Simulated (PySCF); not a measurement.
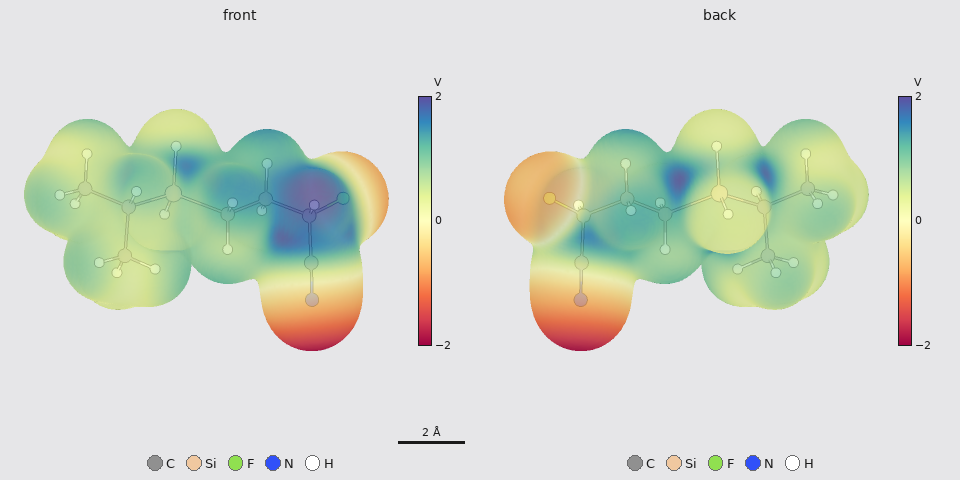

C7H14FNSi. The molecular electrostatic potential painted on the density surface at 0.004 e/bohr³, seen from the front and from behind; red is negative and blue positive.

Geometry: GFN2-xTB.

The calculation used PBE0/pcSseg-1, SCF density, gas phase, non-relativistic (PySCF 2.14.0).

| atom | x (Å) | y (Å) | z (Å) |
| --- | --- | --- | --- |
| C | -2.2529 | -1.3029 | -0.3903 |
| C | -2.0823 | 0.0186 | 0.3575 |
| C | -3.3321 | 0.8783 | 0.1917 |
| Si | -0.5274 | 0.9646 | -0.2160 |
| C | 1.0155 | -0.1101 | 0.1033 |
| C | 2.3050 | 0.6554 | -0.1502 |
| C | 3.5402 | -0.2152 | 0.1079 |
| F | 4.6898 | 0.5420 | -0.0190 |
| C | 3.5925 | -1.3284 | -0.8245 |
| N | 3.6128 | -2.1968 | -1.5656 |
| H | -2.3613 | -1.1266 | -1.4584 |
| H | -1.3960 | -1.9548 | -0.2366 |
| H | -3.1430 | -1.8267 | -0.0435 |
| H | -1.9831 | -0.2134 | 1.4242 |
| H | -3.2339 | 1.8132 | 0.7378 |
| H | -3.4957 | 1.1151 | -0.8570 |
| H | -4.2126 | 0.3553 | 0.5627 |
| H | -0.3972 | 2.2139 | 0.5475 |
| H | -0.6045 | 1.2764 | -1.6483 |
| H | 1.0127 | -0.4753 | 1.1323 |
| H | 0.9954 | -0.9906 | -0.5408 |
| H | 2.3377 | 1.0111 | -1.1816 |
| H | 2.3674 | 1.5257 | 0.5054 |
| H | 3.5414 | -0.6090 | 1.1360 |

Describe the electrostatic potential map.

The most negative region (about −1.8 V) lies over N10, the most positive (about +1.9 V) over Si4, C7 and H24. N10 is a likely acceptor of a hydrogen bond.

The PBE0/pcSseg-1 NMR shielding run behind this (24 atoms in its input) needed 74 s of wall time on one thread of Arm Neoverse V1, with a peak memory of 1.1 GiB. The host was shared, so the time is rough.
